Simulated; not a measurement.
# 2H-MoSTe monolayer: electron bands

2H-MoSTe monolayer, a = 3.327 Å in the plane. These bands were computed with PBE (a plane-wave cutoff of 420 eV and 18 × 18 × 1 k-points). Zero is the top of the valence band.

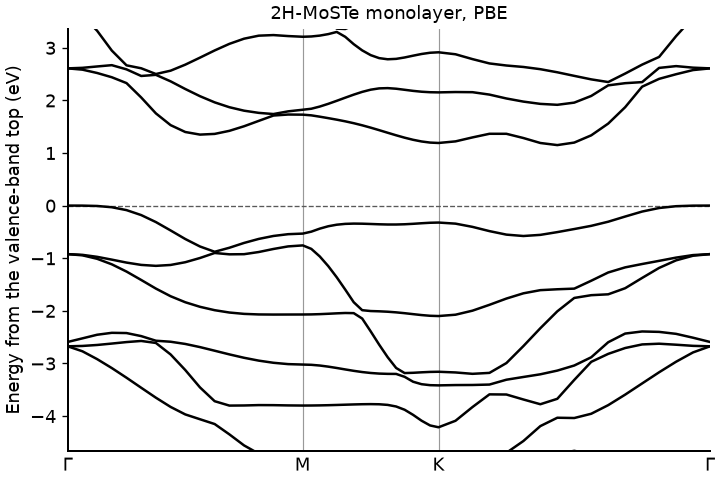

Along this path the valence-band top lies at Γ and the conduction-band bottom between K and Γ (about 44 % of the way from K). The gap between them is 1.15 eV and indirect; the smallest vertical gap is 1.51 eV, at K. Gaps from PBE tend to fall short of measured ones, often by a third or more. Spin–orbit coupling is left out.

```
point  highest filled (eV)  lowest empty (eV)  difference (eV)
    Γ                 0.00               2.61             2.61
    M                −0.53               1.73             2.26
    K                −0.32               1.19             1.51
```

The run (SCF, bands and DOS, PBE-D3(BJ), TeMoS, 3 atoms, k-mesh 18×18×1, cutoff 420 eV) took 27 s on 2 threads of Arm Neoverse N1, shared host.
